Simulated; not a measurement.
# KSrH3 (model cell, started as cubic perovskite with Sr in the octahedra): a soft mode frozen in, part 2 of 3

Aim: this structure of KSrH3 (model cell, started as cubic perovskite with Sr in the octahedra) is to be tested for unstable modes, and one is followed downhill.

DFT PBEsol, scalar-relativistic, plane waves, PAW; PAW set soft_1.

So far, highest frequency on the path or at a solved wavevector (cm⁻¹): step 2 (response at finite wavevector) 1303. Also lowest frequency on the path (cm⁻¹): step 2 -354.

The structure was built from a prototype and need not be the compound's stable phase.

### 6. Relaxing from the distorted cell

Starting from the lowest point found, all atoms and the cell are let go, so that strain and other modes of the same symmetry can join in.

Input file input.yaml:

```yaml
crystal:
  lattice:
    - [-4.7212170871, 0.0, 0.0]
    - [0.0, -4.7212170871, -4.7212170871]
    - [0.0, -4.7212170871, 4.7212170871]
  atoms:
    - { symbol: K, position: [0.0, 0.5, 0.5] }
    - { symbol: K, position: [0.0, 1.0, 0.0] }
    - { symbol: Sr, position: [0.5, 0.0, 0.5] }
    - { symbol: Sr, position: [0.5, 0.5, 0.0] }
    - { symbol: H, position: [0.5, 0.686457063, 0.686457063] }
    - { symbol: H, position: [0.5, 0.313542937, 0.313542937] }
    - { symbol: H, position: [0.5, 0.813542937, 0.186457063] }
    - { symbol: H, position: [0.5, 0.186457063, 0.813542937] }
    - { symbol: H, position: [0.0, 0.0, 0.5] }
    - { symbol: H, position: [0.0, 0.5, 0.0] }
kpoints:
  mp_grid: { grid: [4, 4, 4] }
hamiltonian:
  xc: pbesol
  pseudopotentials: { kind: paw, paw: { folder: soft_1 }, xc_functional: pbe }
scf:
  occupations: { method: fixed }
output:
  forces: true
  stress: true
  eigenvalues: true
  write_density: true
  write_potential: true
  elf: true
  volumetric_format: npy
relax:
  adjacent_minimum: "off"
  f_tol: 0.002
  max_steps: 120
  cell: { stress_tol: 0.03 }
```

The run is started by

```bash
$ dft run input.yaml --threads 4 --pin off --max-ram 16384MiB --backend cpu --events-out ev --progress --plain --runs-dir out
```

Numbers of over 12 decimals in the logs are rounded to 6 here.

The program printed:

```text
[...]
Crystal: 10 atoms, lattice volume = 210.471 Å³
Basis set: ecut = 420 eV, 4151 PW (Γ), exchange–correlation on 64×90×90 points (8 copies of the dense FFT grid, shifted against one another)
Bands: 32, of which v1, the nominal top of the filled ones, is band 22 counted from 1 (21 counted from 0)
Symmetry: 16 space group operations
[...]
k-points: 18 of 64
[...]
SCF iter   1: F=—  HF=-10115.603265 eV  |F-HF|=—  |Δ(HF+E_count)|=         —  Δρ=4.61e-2  dr2=6.07e0  ethr=3.10e-3  ⟨swp⟩=5.6  Hψ=2381  notcnv=0  defer=121
[...]
SCF iter   7: F=-10113.571602 eV  HF=-10113.571602 eV  |F-HF|=5.77e-8  |Δ(HF+E_count)|=   6.78e-7  Δρ=5.85e-6  dr2=6.53e-8  ethr=2.27e-10  ⟨swp⟩=22.9  Hψ=6394  notcnv=0
SCF 1 converged in 7 iterations: F = -10113.571602 eV  dr2 = 6.53e-8
[...]
relax step   1: F+E_penalty+E_count = -10113.57160196 eV  Δ(F+E_penalty+E_count) = +0.000e0 eV  max|allowed force component| = 3.084e-2 eV/Å  Δτ_max = 0.0000 Å  P = -0.549 GPa  Ω = 210.471 Å³  (7 SCF iters, dr2 threshold 1.00e-7 eV, accepted)
Crystal: 10 atoms, lattice volume = 204.336 Å³
Basis set: ecut = 420 eV, 3987 PW (Γ), exchange–correlation on 64×90×90 points (8 copies of the dense FFT grid, shifted against one another)
[...]
iter 1 solved again at ethr=4.69e-5 eV; its pass at ethr=3.10e-3 eV (dr2=2.06e-2 eV) is discarded
[...]
SCF iter   5: F=-10113.599879 eV  HF=-10113.599879 eV  |F-HF|=4.03e-8  |Δ(HF+E_count)|=   3.57e-6  Δρ=7.64e-6  dr2=9.38e-8  ethr=2.27e-9  ⟨swp⟩=20.4  Hψ=5989  notcnv=0
SCF 2 converged in 5 iterations: F = -10113.599879 eV  dr2 = 9.38e-8
relax step   2: F+E_penalty+E_count = -10113.59987875 eV  Δ(F+E_penalty+E_count) = -2.828e-2 eV  max|allowed force component| = 1.904e-2 eV/Å  Δτ_max = 0.0587 Å  P = -0.061 GPa  Ω = 204.336 Å³  energy of the carried Pulay correction = +1.443e-3 eV  (5 SCF iters, dr2 threshold 1.00e-6 eV, accepted)
Crystal: 10 atoms, lattice volume = 203.076 Å³
Basis set: ecut = 420 eV, 3971 PW (Γ), exchange–correlation on 64×90×90 points (8 copies of the dense FFT grid, shifted against one another)
[...]
SCF iter   5: F=-10113.602798 eV  HF=-10113.602798 eV  |F-HF|=2.96e-9  |Δ(HF+E_count)|=   1.68e-6  Δρ=4.00e-6  dr2=2.82e-8  ethr=1.38e-10  ⟨swp⟩=17.7  Hψ=5931  notcnv=0
the search or the solves at the SCF's close seem to have found levels that the self-consistency loop had missed (the run counts 1). By its estimate they hold under 1e-12 electrons; where the run keeps them, the occupations were computed again with them
SCF 3 converged in 5 iterations: F = -10113.602798 eV  dr2 = 2.82e-8
relax step   3: F+E_penalty+E_count = -10113.60279786 eV  Δ(F+E_penalty+E_count) = -2.919e-3 eV  max|allowed force component| = 1.332e-2 eV/Å  Δτ_max = 0.0538 Å  P = -0.047 GPa  Ω = 203.076 Å³  energy of the carried Pulay correction = +1.744e-3 eV  (5 SCF iters, dr2 threshold 6.09e-8 eV, accepted)
[...]
relax step   4: F+E_penalty+E_count = -10113.60325815 eV  Δ(F+E_penalty+E_count) = -4.603e-4 eV  max|allowed force component| = 1.858e-3 eV/Å  Δτ_max = 0.0168 Å  P = +0.016 GPa  Ω = 202.813 Å³  energy of the carried Pulay correction = +1.807e-3 eV  (5 SCF iters, dr2 threshold 1.11e-8 eV, accepted)
[...]
SCF iter   6: F=-10113.601805 eV  HF=-10113.601805 eV  |F-HF|=0.00e0  |Δ(HF+E_count)|=  2.36e-11  Δρ=7.47e-8  dr2=1.04e-11  ethr=1.00e-12  ⟨swp⟩=6.1  Hψ=2257  notcnv=0
SCF 5 converged in 6 iterations: F = -10113.601805 eV  dr2 = 1.04e-11
relax step   5: F+E_penalty+E_count = -10113.60180464 eV  Δ(F+E_penalty+E_count) = +1.454e-3 eV  max|allowed force component| = 1.971e-3 eV/Å  Δτ_max = 0.0000 Å  P = +0.010 GPa  Ω = 202.813 Å³  stress off target by 1.06e-2 GPa  SCF on the basis re-selected at this cell (its energy is not comparable with the rows above)  (6 SCF iters)
basis re-selected at this cell: Δ(F+E_penalty+E_count) = +1.454e-3 eV, ΔP = -0.007 GPa vs the last step (what re-selecting the basis moved, of the pressure what is left beyond the Pulay correction that the steps carried, after the strain that the cell walked since its last selection, with what the two solves' SCF thresholds leave and, on support functions, any second-order correction that the steps lacked; it is no m [...]
SCF converged after 6 iterations
Free energy (F): -10113.601805 eV
[...]
Internal energy: -10113.601805 eV  (E = F + TS)
E sigma→0 (E₀):  -10113.601805 eV
Fermi energy:    2.130479 eV
[...]
--- Forces (eV/Å), atoms counted from 1 ---
  atom   1  K      0.00000000    -0.00000000    -0.00000000
  atom   2  K     -0.00000000     0.00000000     0.00000000
  atom   3  Sr    -0.00000000     0.00000000     0.00000000
  atom   4  Sr    -0.00000000     0.00000000     0.00000000
  atom   5  H      0.00000000     0.00197149    -0.00000000
  atom   6  H     -0.00000000    -0.00197149     0.00000000
  atom   7  H     -0.00000000     0.00000000    -0.00197149
  atom   8  H      0.00000000    -0.00000000     0.00197149
  atom   9  H     -0.00000000    -0.00000000     0.00000000
  atom  10  H      0.00000000     0.00000000     0.00000000
  max |Σ_I F_I| component: 5.42e-20 eV/Å
--- Stress (GPa, compression-positive) ---
        0.007510       0.000000      -0.000000
       -0.000000       0.010558       0.000000
       -0.000000       0.000000       0.010558
  P = ⅓ Tr σ = 0.0095 GPa (0.095 kbar)
--- Band table (eV; the first three rows and the last of 18) ---
  k-point 0: bands = [... 18 lower, 1.0056, 1.0849, 2.1305, 2.1305, 4.8994, 6.7936, 6.7936, 7.8648, ... 6 higher]
  k-point 1: bands = [... 18 lower, 1.0916, 1.1494, 1.8795, 1.9943, 5.2790, 6.9482, 6.9763, 7.0978, ... 6 higher]
  k-point 2: bands = [... 18 lower, 1.2278, 1.2278, 1.7540, 1.7540, 6.0903, 6.0903, 7.3612, 7.3612, ... 6 higher]
  k-point 17: bands = [... 18 lower, 1.7556, 1.7556, 1.7765, 1.7765, 4.4844, 4.4844, 6.4235, 6.4235, ... 6 higher]
--- Relaxed structure (4 steps of the walk, 4 accepted, 1 SCFs on fresh bases) ---
  F+E_penalty+E_count = -10113.60180464 eV   max|allowed force component| = 1.971e-3 eV/Å   (the final SCF, on the basis selected at the relaxed cell)
  cell:  # Å, volume = 202.8131 Å³
    - [-4.758791, 0, 0]
    - [0, -4.616200, -4.616200]
    - [0, -4.616200, 4.616200]
  atoms:
    - { symbol: K, position: [0, 0.500000, 0.500000] }
    - { symbol: K, position: [0, 1.000000, 0.0] }
    - { symbol: Sr, position: [0.500000, 0.0, 0.500000] }
    - { symbol: Sr, position: [0.500000, 0.500000, 0.0] }
    - { symbol: H, position: [0.500000, 0.676321, 0.676321] }
    - { symbol: H, position: [0.500000, 0.323679, 0.323679] }
    - { symbol: H, position: [0.500000, 0.823679, 0.176321] }
    - { symbol: H, position: [0.500000, 0.176321, 0.823679] }
    - { symbol: H, position: [0, 0.0, 0.500000] }
    - { symbol: H, position: [0, 0.500000, 0.0] }
```

Run time: 12 s. Hardware: 4 threads of Arm Neoverse V1, shared host; peak memory 0.56 GiB; 47 s of CPU time.

The steps of the relaxation:

```csv
step,energy less that of the first step (eV),largest force component (eV/Å),pressure (GPa),volume (Å³)
1,0.0000,0.0308,-0.55,210.47
2,-0.0283,0.0190,-0.06,204.34
3,-0.0312,0.0133,-0.05,203.08
4,-0.0317,0.0019,0.02,202.81
5*,-0.0302,0.0020,0.01,202.81
```

Relaxation steps marked * repeat the geometry before them on a plane-wave basis chosen anew for their cell, so energy and pressure can jump there.

Forces are held to the 16 operations that the run works with; a distortion that breaks them can't arise in this run.

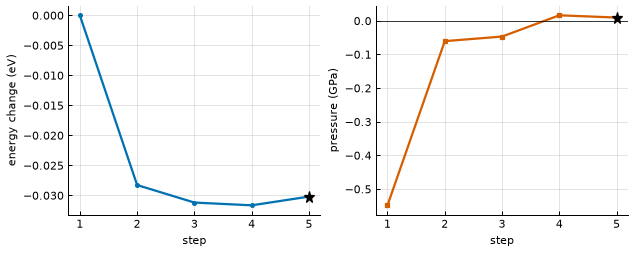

Energy and pressure along the relaxation. Stars mark steps on a basis chosen anew.

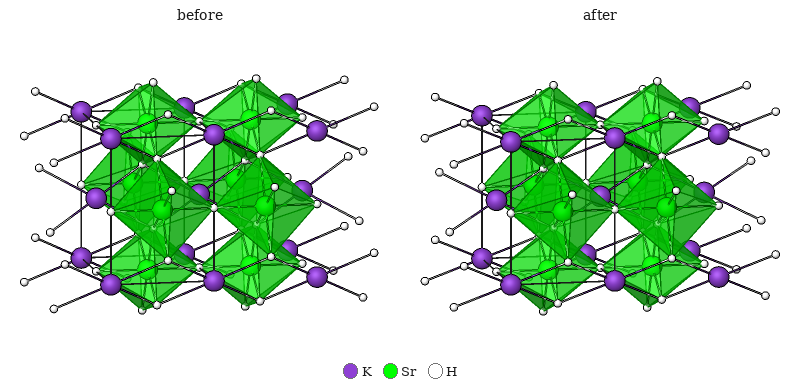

The structure before and after the relaxation, drawn at the same scale.

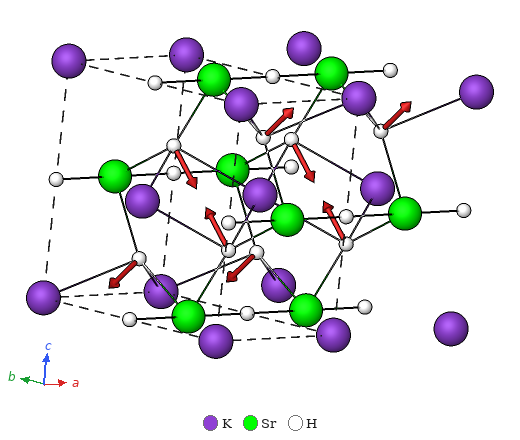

Displacements in the relaxation, exaggerated, measured against the changing cell; the longest in the cell stands for 0.09 Å. Bonds to atoms that aren't drawn are left out. 2×1×1 cells are drawn. Some periodic images of atoms are drawn too.

| cell as run | before | after | change |
| --- | --- | --- | --- |
| a (Å) | 4.721 | 4.759 | +0.8 % |
| b (Å) | 6.677 | 6.528 | -2.2 % |
| c (Å) | 6.677 | 6.528 | -2.2 % |
| volume (Å³/atom) | 21.05 | 20.28 | -3.6 % |

The atoms that moved most (Å, as changes of fractional coordinates times the final cell):

| atom | dx | dy | dz | length |
| --- | --- | --- | --- | --- |
| H5 | 0.000 | 0.094 | 0.000 | 0.094 |
| H6 | 0.000 | -0.094 | 0.000 | 0.094 |
| H7 | 0.000 | 0.000 | -0.094 | 0.094 |
| H8 | 0.000 | 0.000 | 0.094 | 0.094 |

Final coordinates:

```cif
data_structure
_symmetry_space_group_name_H-M 'P 1'
_symmetry_Int_Tables_number 1
_cell_length_a 4.7588
_cell_length_b 6.5283
_cell_length_c 6.5283
_cell_angle_alpha 90.000
_cell_angle_beta 90.000
_cell_angle_gamma 90.000
_cell_volume 202.81
loop_
_atom_site_label
_atom_site_type_symbol
_atom_site_fract_x
_atom_site_fract_y
_atom_site_fract_z
_atom_site_occupancy
K1 K 0.00000 0.50000 0.50000 1
K2 K 0.00000 0.00000 0.00000 1
Sr3 Sr 0.50000 0.00000 0.50000 1
Sr4 Sr 0.50000 0.50000 0.00000 1
H5 H 0.50000 0.67632 0.67632 1
H6 H 0.50000 0.32368 0.32368 1
H7 H 0.50000 0.82368 0.17632 1
H8 H 0.50000 0.17632 0.82368 1
H9 H 0.00000 0.00000 0.50000 1
H10 H 0.00000 0.50000 0.00000 1
```

Numbers from this step:

```
pressure          : 0.009542 GPa
gap on the k-mesh : 2.354 eV
volume per atom   : 20.28 Å³
```

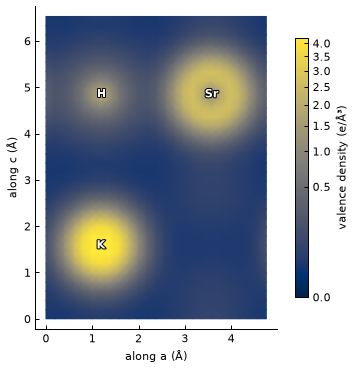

Valence density in the ac plane at fractional y = 0.000, with atoms of K and Sr and H within 0.2 Å of it. It is the smooth field of the valence electrons, not physical close to the nuclei. The map starts off the cell's origin, so that atoms lie inside it. The colour scale is stretched toward low values.

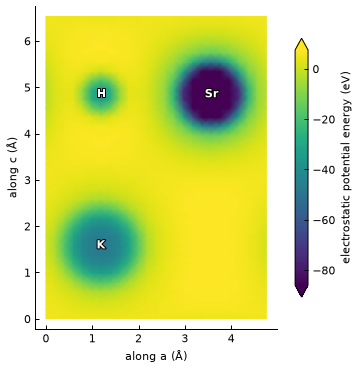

Electrostatic potential energy in the ac plane at fractional y = 0.000, with atoms of K and Sr and H within 0.2 Å of it. With pseudopotentials it is smooth inside the atoms' cores, unlike the true potential. The map starts off the cell's origin, so that atoms lie inside it.

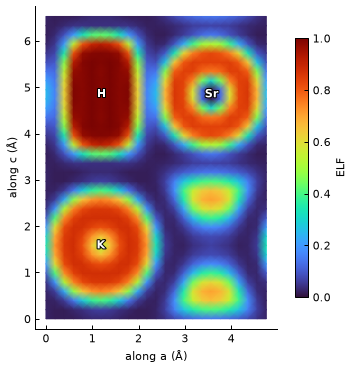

ELF in the ac plane at fractional y = 0.000, with atoms of K and Sr and H within 0.2 Å of it. It is the smooth field of the valence electrons, not physical close to the nuclei. The map starts off the cell's origin, so that atoms lie inside it.

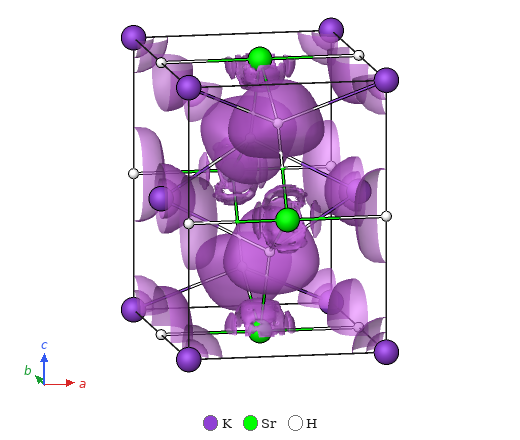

Surface of ELF = 0.85. Bonds to atoms that aren't drawn are left out.

The distorted start has space group P4/mbm; the relaxation ends in P4/mbm.

### 7. The new phase in its own primitive cell

The relaxed structure is symmetrised, reduced to its primitive cell and relaxed tightly, as its phonons need.

Input file input.yaml:

```yaml
crystal:
  lattice:
    - [6.5282932236, 0.0, 0.0]
    - [0.0, 6.5282932236, 0.0]
    - [0.0, 0.0, 4.7587907407]
  atoms:
    - { symbol: K, position: [0.5, 0.0, 0.0] }
    - { symbol: K, position: [0.0, 0.5, 0.0] }
    - { symbol: Sr, position: [0.0, 0.0, 0.5] }
    - { symbol: Sr, position: [0.5, 0.5, 0.5] }
    - { symbol: H, position: [0.6763213057, 0.1763213057, 0.5] }
    - { symbol: H, position: [0.3236786943, 0.8236786943, 0.5] }
    - { symbol: H, position: [0.8236786943, 0.6763213057, 0.5] }
    - { symbol: H, position: [0.1763213057, 0.3236786943, 0.5] }
    - { symbol: H, position: [0.0, 0.0, 0.0] }
    - { symbol: H, position: [0.5, 0.5, 0.0] }
kpoints:
  mp_grid: { grid: [4, 4, 6] }
hamiltonian:
  xc: pbesol
  pseudopotentials: { kind: paw, paw: { folder: soft_1 }, xc_functional: pbe }
scf:
  occupations: { method: fixed }
output:
  forces: true
  stress: true
  eigenvalues: true
relax:
  adjacent_minimum: "off"
  f_tol: 0.001
  max_steps: 60
  cell: { stress_tol: 0.01 }
```

The program printed:

```text
[...]
Crystal: 10 atoms, lattice volume = 202.813 Å³
Basis set: ecut = 420 eV, 3963 PW (Γ), exchange–correlation on 90×90×64 points (8 copies of the dense FFT grid, shifted against one another)
Bands: 32, of which v1, the nominal top of the filled ones, is band 22 counted from 1 (21 counted from 0)
Symmetry: 16 space group operations
[...]
k-points: 24 of 96
[...]
atoms:
    - { symbol: K, position: [0.5, 0, 0.0] }
    - { symbol: K, position: [0, 0.5, 0.0] }
    - { symbol: Sr, position: [0, 0, 0.5] }
    - { symbol: Sr, position: [0.5, 0.5, 0.5] }
    - { symbol: H, position: [0.676017, 0.176017, 0.5] }
    - { symbol: H, position: [0.323983, 0.823983, 0.5] }
    - { symbol: H, position: [0.823983, 0.676017, 0.5] }
    - { symbol: H, position: [0.176017, 0.323983, 0.5] }
    - { symbol: H, position: [0, 0, 0.0] }
    - { symbol: H, position: [0.5, 0.5, 0.0] }
[key lines of the parts left out:]
SCF converged after 6 iterations
Free energy (F): -10113.602037 eV
Fermi energy:    2.129346 eV
P = ⅓ Tr σ = -0.0068 GPa (-0.068 kbar)
```

Run time: 9.4 s. Hardware: 4 threads; peak memory 0.57 GiB.

Little changed from the start: no atom moved by 0.005 Å and no cell edge by 0.1 %.

This step gave:

* pressure: -0.006754 GPa
* gap on the k-mesh: 2.353 eV
* volume per atom: 20.29 Å³
* direct gap on mesh: 2.709 eV

The largest force component left is 0.50 meV/Å and the pressure is -0.007 GPa, within the tolerances set. The cell now holds 20.29 Å³/atom.

(Part 2 of 3 ends here.)

[Logs are printed without paths, hosts, clocks, repeated set-up lines and the standing remarks that a program may print on its own settings, such as how far it seeks lower states.]

[Hosts, paths, dates, database ids (printed as entryN), source tags and the programs' standing remarks are cut or masked in the printed files.]
